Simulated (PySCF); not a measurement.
**Run report: As, atomic calculation**

- system: As, configuration 1s2 2s2 2p6 3s2 3p6 3d10 4s1 4p3 5s1, multiplicity 6.
- method: unrestricted HF, x2c-QZVPPall plus 1 even-tempered diffuse shell per l, spin-free X2C-1e, Gaussian nucleus (PySCF)

Input file:
```python
from pyscf import gto, scf, dft, mp, cc
import basis_set_exchange as bse
mol = gto.M(atom="As 0 0 0", charge=0, spin=5, symmetry="D2h",
            basis=gto.basis.parse(bse.get_basis("x2c-QZVPPall", elements=["As"], fmt="nwchem", augment_diffuse=1)),
            nucmod="G")
mf = scf.UHF(mol).sfx2c1e()
mf.irrep_nelec = {'Ag': (7, 5), 'B1g': (1, 1), 'B2g': (1, 1), 'B3g': (1, 1), 'B1u': (3, 2), 'B2u': (3, 2), 'B3u': (3, 2)}
mf.kernel()
```

The script is an equivalent of what the driver set up; the driver started from orbitals of its own, so the log can be shorter than this script's would be, and it computed the properties (radii, ⟨L²⟩, response) afterwards. It held the occupations shell by shell, which the script's counts by irreducible representation don't always enforce.

The program's output (extracts):
```
damping factor = 0
level_shift factor = 0
DIIS = <class 'pyscf.scf.diis.CDIIS'>
diis_start_cycle = 1
diis_space = 10
diis_damp = 0
SCF conv_tol = 1e-09
SCF conv_tol_grad = None
number electrons alpha = 19  beta = 14
cycle= 1 E= -2258.67969176744  delta_E= -4.29e-10  |g|= 5.99e-06  |ddm|= 0.00053
converged SCF energy = -2258.67969176744  <S^2> = 8.7520389  2S+1 = 6.0006796
```

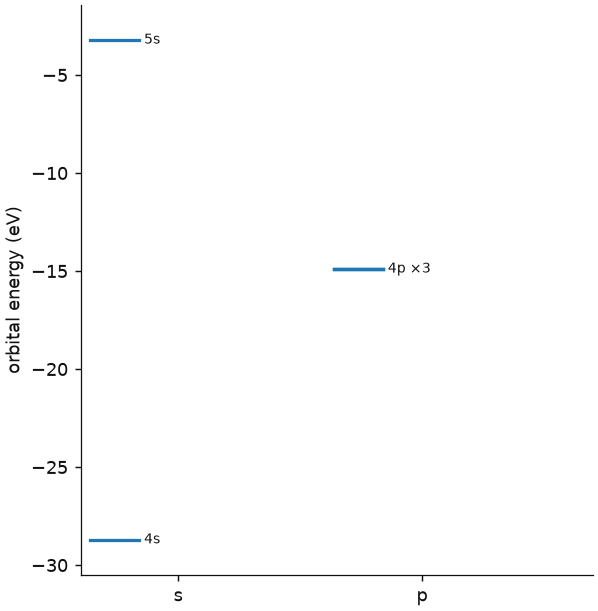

Orbital energies of the mean field, from the top down to −28.7 eV, by angular momentum, α spin at the left of each column and β at the right; ×n counts the orbitals under one label. Empty levels that the record names by l alone aren't drawn. The highest filled orbital is 5s α at −3.22 eV, the lowest empty one s β at −7.99 eV.

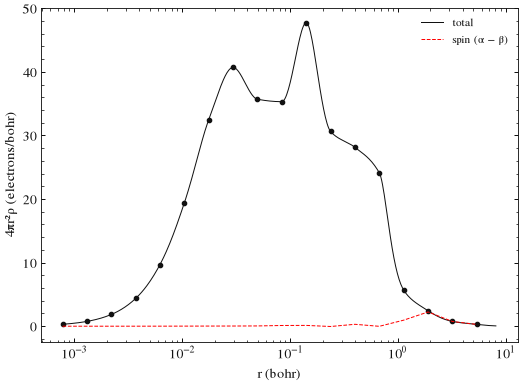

Spherically averaged radial density 4πr²ρ of the mean field and its spin part; markers are the stored points, which are sparse, and the line is a monotone interpolation between them. The largest stored value is 47.7 electrons/bohr at r = 0.14 bohr. Root-mean-square radii of the shells: 3s 0.639, 3p 0.666, 3d 0.748, 4s 2.02, 4p 2.45, 5s 5.74 bohr.

Key numbers:

- outcome: converged
- total energy: −2258.6797 hartree
- ⟨S²⟩: 8.752
- SCF iterations: 1
- hardware: 1 CPU thread, shared host
- CPU time: 2.3 s (integrals apart)

Notes:

This is not the ground configuration of the species.
